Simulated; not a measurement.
# Calculations on CH8AlSbSi

### Relaxation

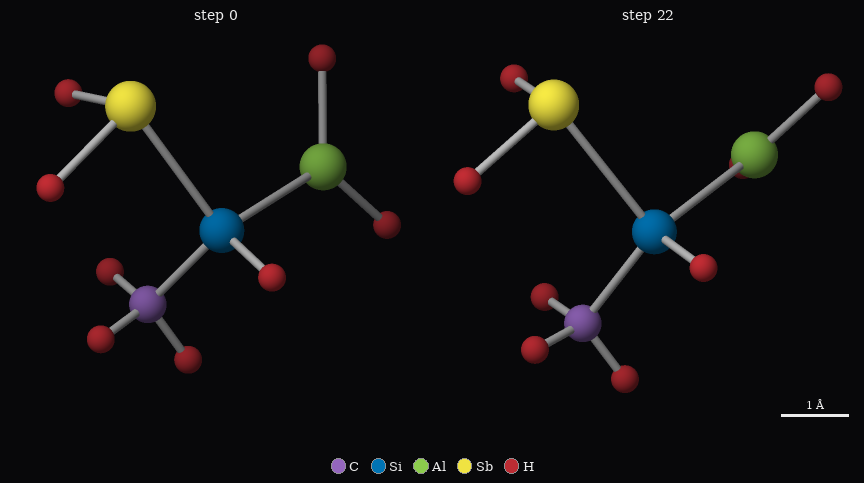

The structure of CH$_{8}$AlSbSi before (left) and after (right) a relaxation, at one scale.

A ball-and-stick model, seen at a tilt.

The run was meant to prepare an end point of a later path (inversion) calculation, from a guessed geometry; whether the relaxed structure still is that end point isn't judged here.

These are results of an electronic-structure code, RKS PBE-D4/def2-SVP, not measurements. Settings: no spin polarisation; force threshold 0.015 eV/Å; at most 40 steps.

### What changed between the two?

Over 21 accepted moves (22 points after the start) the energy falls by 9.76 kcal/mol. Largest force component: 2.1 eV/Å at the start, 0.014 eV/Å at the end. The line search rejected the trial step at point 19 of the run, counted from 0. The forces were under the threshold at step 14 (counted from 0), but the run went on from there. The atom that moves furthest after the best rigid fit is an H atom (1.66 Å). By element the largest moves are H 1.66 Å, C 0.31 Å, Al 0.19 Å, Sb 0.14 Å, Si 0.03 Å. Among the contacts that change: Al–Si 2.344 → 2.446 Å, Sb–Si 2.534 → 2.635 Å, C–Si 1.811 → 1.906 Å, H–Sb 1.819 → 1.738 Å. Among the angles between lasting bonds that change: Sb–Si–H 111.2° → 103.4°, C–Si–Al 109.2° → 115.7°, Si–C–H 114.2° → 110.2°. Among other motions, torsion angles change about Al–Si by about 75°. Cost: 62 s on 2 threads of Intel(R) Xeon(R) Platinum 8259CL CPU @ 2.50GHz (Skylake/Cascade Lake), with other jobs on the host, peak memory 0.18 GiB.

### Relaxation

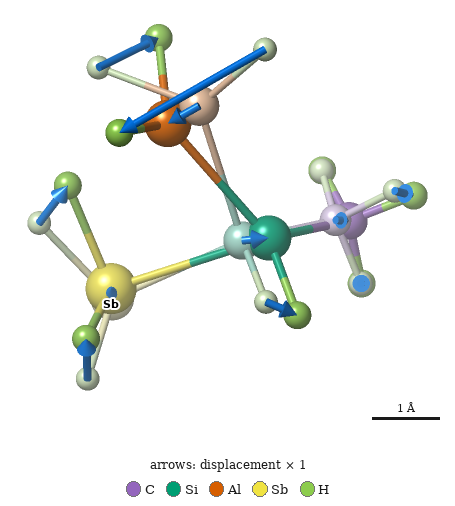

This is a relaxation of CH$_{8}$AlSbSi. The starting structure is drawn faded, the final one solid; blue arrows show the displacements, at their true length. The two geometries are superimposed by the best rigid fit.

Style: ball-and-stick. Shown at a tilt.

The run was meant to prepare an end point of a later path (inversion) calculation, from a guessed geometry; whether the relaxed structure still is that end point isn't judged here.

Level of theory: RKS PBE-D4/def2-SVP.

Input file:
```yaml
crystal:
  periodic: [false, false, false]
  atoms:
    - { symbol: C, position_ang: [-1.217, 0.8346, 0.2513] }
    - { symbol: Si, position_ang: [-0.2252, -0.5041, -0.4581] }
    - { symbol: Al, position_ang: [1.6036, 0.4151, -1.601] }
    - { symbol: Sb, position_ang: [0.6639, -1.9482, 1.4249] }
    - { symbol: H, position_ang: [-2.1344, 0.4416, 0.7568] }
    - { symbol: H, position_ang: [-0.6579, 1.4966, 0.9452] }
    - { symbol: H, position_ang: [-1.5948, 1.5297, -0.5835] }
    - { symbol: H, position_ang: [-0.9877, -1.2854, -1.3977] }
    - { symbol: H, position_ang: [1.4157, 1.4102, -2.7859] }
    - { symbol: H, position_ang: [3.1177, 0.0589, -1.0785] }
    - { symbol: H, position_ang: [2.27863, -1.90517, 0.76964] }
    - { symbol: H, position_ang: [0.31515, -3.43413, 0.43581] }
basis:
  gaussian: { orbitals: def2-SVP }
hamiltonian:
  xc: pbe
  dispersion: d4
relax:
  f_tol: 0.015
  max_steps: 40
```

Run as
```bash
dft run input.yaml --threads 2 --pin off --max-ram 3072MiB --backend cpu --events-out ev --progress --plain --runs-dir out
```

Which element moves most?

Hydrogen: up to 2.55 Å, against 0.55 Å for aluminium.

Describe the change and its energy.

Over 31 accepted moves (32 points after the start) the energy falls by 68.0 kJ/mol. The largest force component goes from 2 to 0.013 eV/Å. The line search rejected the trial step at point 28 of the run, counted from 0. H9 moves most after the best rigid fit: 2.55 Å. Largest moves by element: H 2.55 Å, Al 0.55 Å, Sb 0.52 Å, Si 0.41 Å, C 0.31 Å. Some distances before and after: Al3–H11 3.385 → 2.076 Å, Si2–Sb4 2.534 → 2.666 Å, C1–Si2 1.811 → 1.902 Å, Sb4–H12 1.819 → 1.733 Å. Among the angles between lasting bonds that change: Al3–Si2–Sb4 108.2° → 76.3°, Al3–Si2–H8 107.9° → 122.7°, C1–Si2–Al3 109.2° → 123.0°.

### Path

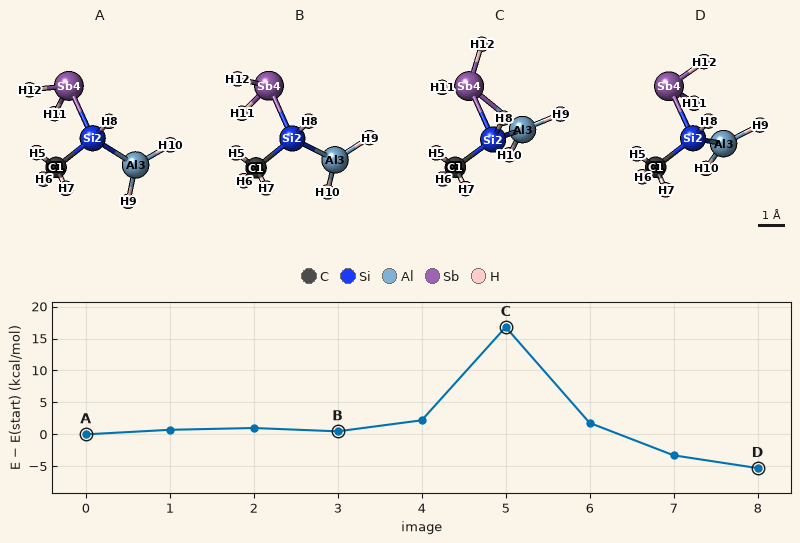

A search for the minimum-energy path of CH8AlSbSi by the nudged elastic band. Images are numbered from 0 (start) to 8 (end). Frames A to D are images 0, 3, 5, 8. A ball-and-stick model, seen from a free direction.

Method: RKS PBE-D4/def2-SVP. Settings: 7 movable images; climbing image; force threshold 0.05 eV/Å; iteration limit 60; starting path through a guess of the saddle point.

Question: Describe the mechanism and the energy profile.

Answer: The energy climbs by 16.8 kcal/mol to image 5 and then falls by 22.1 kcal/mol, so the end point sits at −5.3 kcal/mol. The path has more than one stage, and so few images may leave a stage unresolved. No bond forms or breaks between the ends. Bond angles that change up to the highest image, for instance: Al3–Si2–Sb4 104.8° → 64.4°, Si2–Sb4–H12 89.8° → 128.0°. The band converged in 28 iterations. The largest component of the band force went from 21 to 0.029 eV/Å. The climbing image converged on the top of the path. Its vibrational analysis gives one imaginary mode (388i cm⁻¹), as a transition state must have.

The run took 7.6 min on 2 threads of Intel(R) Xeon(R) Platinum 8259CL CPU @ 2.50GHz (Skylake/Cascade Lake), with other jobs on the host, peak memory 0.19 GiB.
